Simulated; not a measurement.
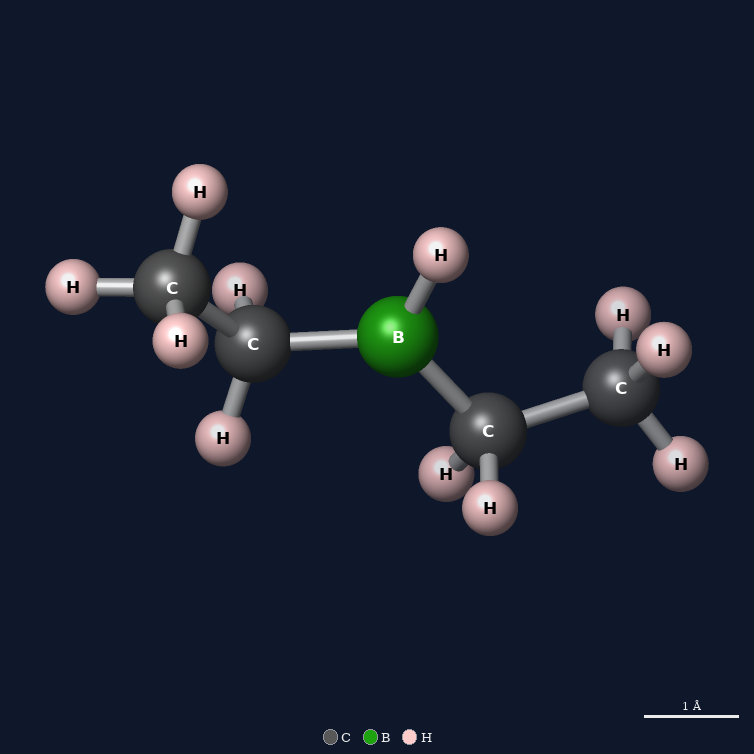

A ball-and-stick model of a molecule. Every bond is drawn as one stick, whatever its order.

The computed structure is the end point of a PBE0-D4/def2-TZVP optimisation.

What does the picture show?

The molecule is C₄H₁₁B. As SMILES it reads `CCBCC`. It has no ring. Among its groups: B–H bond. The point group is C2. Coordination: 4 C tetrahedral; 1 B trigonal planar.

The parts below concern this one geometry. Atoms keep their numbers from picture to picture.

## Levels of theory compared

Program: an electronic-structure code.

At this fixed geometry, give dipole (D), HOMO energy (eV), HOMO–LUMO gap (eV) at these levels: B3LYP-D4/def2-TZVPP; PBE-D4/def2-TZVPP; r2SCAN-D4/def2-TZVPP; ωB97M-V/def2-TZVPP.

```tsv
level	dipole (D)	HOMO energy (eV)	HOMO–LUMO gap (eV)
B3LYP-D4/def2-TZVPP	0.57	−8.06	7.17
PBE-D4/def2-TZVPP	0.62	−6.89	5.21
r2SCAN-D4/def2-TZVPP	0.60	−7.16	5.89
ωB97M-V/def2-TZVPP	0.58	−10.55	11.78
```

## Vibrations

Harmonic vibrations computed with RKS PBE0-D4/def2-TZVP at a stationary point of the same level.

**List the wavenumbers.**

42 modes: 67, 88, 158, 204, 209, 350, 360, 496, 564, 832, 854, 926, 930, 996, 1002, 1061, 1074, 1104, 1159, 1242, 1255, 1309, 1379, 1405, 1405, 1413, 1417, 1491, 1491, 1499, 1499, 2543, 2959, 2960, 3044, 3045, 3049, 3051, 3112, 3112, 3119, 3119 cm⁻¹.

## Charges

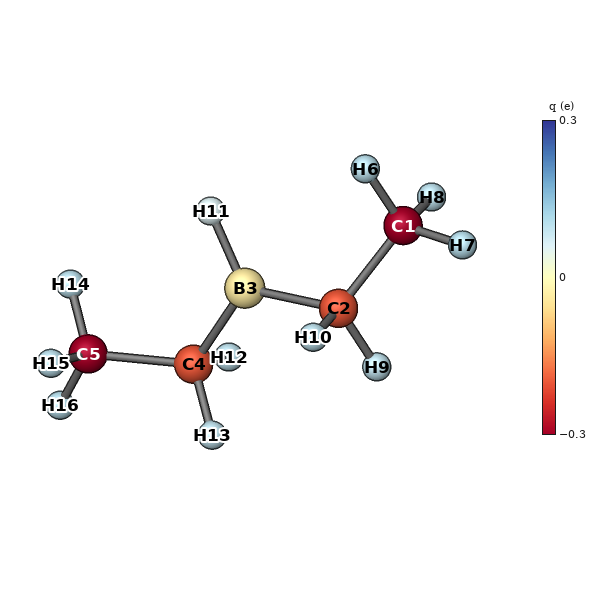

Atoms are coloured by their Mulliken charges. Properties computed with RKS ωB97M-V/def2-TZVPP.

**Which atom carries the highest charge (most positive or least negative)?**

H7, H16 (0.11 e).

**And the lowest?**

C1, C5 (−0.30 e).

Give the Mulliken charges atom by atom.

| atom | value (e) |
| --- | --- |
| C1 | −0.30 |
| C2 | −0.20 |
| B3 | −0.04 |
| C4 | −0.20 |
| C5 | −0.30 |
| H6 | 0.10 |
| H7 | 0.11 |
| H8 | 0.10 |
| H9 | 0.09 |
| H10 | 0.09 |
| H11 | 0.06 |
| H12 | 0.09 |
| H13 | 0.09 |
| H14 | 0.10 |
| H15 | 0.10 |
| H16 | 0.11 |

Mulliken values depend strongly on the basis set and can even reverse the polarity of a bond.

Wall-clock times with 16 atoms in the input: r2SCAN-D4/def2-TZVPP single point, 15 s; PBE-D4/def2-TZVPP single point, 16 s; B3LYP-D4/def2-TZVPP single point, 17 s; wB97M-V/def2-TZVPP single point, 31 s; PBE0-D4/def2-TZVP vibrational analysis, 6.5 min; PBE0-D4/def2-TZVP relaxation, 7 min. They ran on 4 threads of AMD EPYC. Launch command: `dft run in.yaml --threads 4 --pin off --events-out ev --progress --plain --max-ram 10444MiB`. The times give a sense of scale, and aren't a controlled comparison. The hosts were shared with other jobs. The program was a development build.
